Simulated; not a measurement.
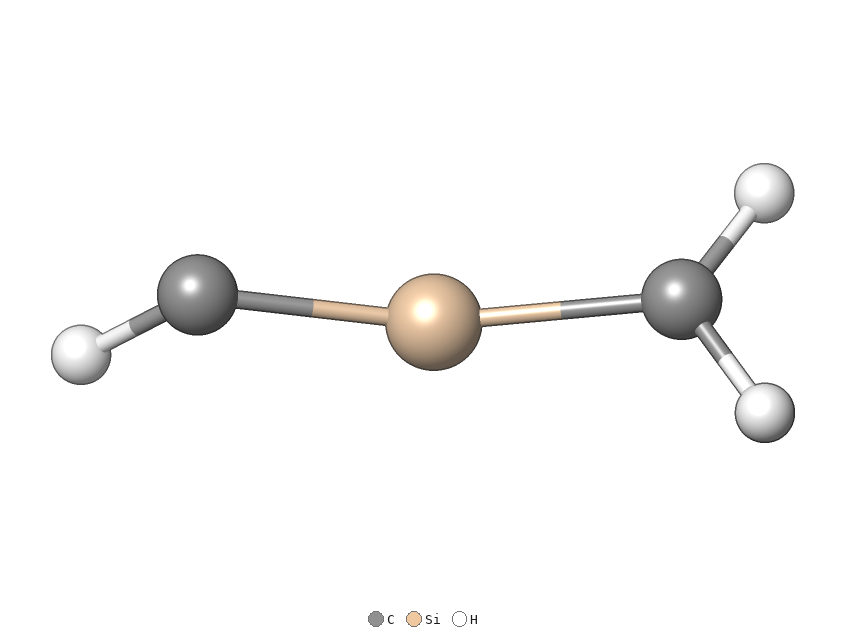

State: charge −1, singlet. Computed geometry: PBE0-D4/def2-TZVPD optimisation. No frequency run is at hand to confirm it as a minimum. Method: RKS PBE0-D4/def2-TZVPPD.

Computed properties:

The species is C2H3Si(-).
- HOMO energy (Kohn–Sham orbital): −0.30 eV

Timing: the PBE0-D4/def2-TZVPPD run behind this (6 atoms in its input) took 2.1 s of wall time on 2 threads of Arm Neoverse V1. The host was shared with other jobs. The program was a development build.
